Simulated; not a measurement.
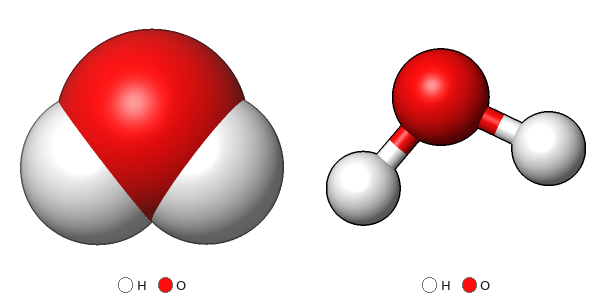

The same structure drawn twice, from different directions.

The geometry was computed by an optimisation with PBE0-D4/def2-TZVP.

Which formula does it have?

H2O, 3 atoms: 2 hydrogen and 1 oxygen.

Give the symmetry (Schoenflies symbol).

C2v.

How many bonds of each kind are drawn?

2 O–H. Sticks follow a distance rule.

Cost: the PBE0-D4/def2-TZVP relaxation behind this (3 atoms in its input) took 0.6 s (wall time) on 4 threads of Arm Neoverse V2. The host was shared, and the program was a development build.
